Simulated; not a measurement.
# Stretching a chain: linear Fe chain

Runs of a linear Fe chain, by PBE; each point is a run of its own.

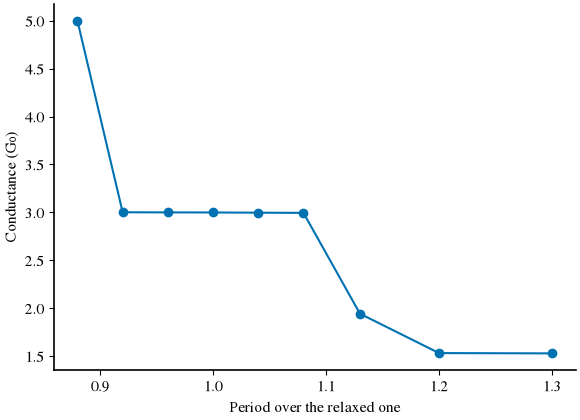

At the relaxed period the conductance is 3.00 G₀; squeezed to 0.88 of it the chain has 5.00 and drawn out to 1.30 it has 1.53. The sizes of the chain's magnetic moments add up to 2.3 μB a cell at 0.88 and 3.5 at 1.3. They change most between 0.88 and 0.92, from 2.3 to 3.2 μB, where the conductance goes from 5.00 to 3.00 G₀; runs started from other moments may change elsewhere. The atoms stay evenly spaced along the axis here, where a real chain might bend, pair up or break. The values count the open channels of a perfect chain, without contacts. Thermal smearing or an odd number of channels over both spins keeps some of them from being whole numbers.

```
Period over the relaxed one  Conductance (G₀)
                       0.88              5.00
                       0.92              3.00
                       0.96              3.00
                          1              3.00
                       1.04              3.00
                       1.08              2.99
                       1.13              1.94
                        1.2              1.53
                        1.3              1.53
```

Values given without a source come from calculations.

Wall times in the study that this comes from, which may hold more runs than are used here (SCF and transmission, PBE, spin-polarised, Fe, 1 atom, cutoff 420 eV), all on 4 threads of Arm Neoverse V2, shared host:

| k-mesh | wall time |
| --- | --- |
| 1×1×41 | 33 s |
| 1×1×39 | 35 s |
| 1×1×37 | 34 s |
| 1×1×36 | 34 s |
| 1×1×34 | 37 s |
| 1×1×33 | 55 s |
| 1×1×32 | 1.8 min |
| 1×1×30 | 92 s |
| 1×1×28 | 66 s |
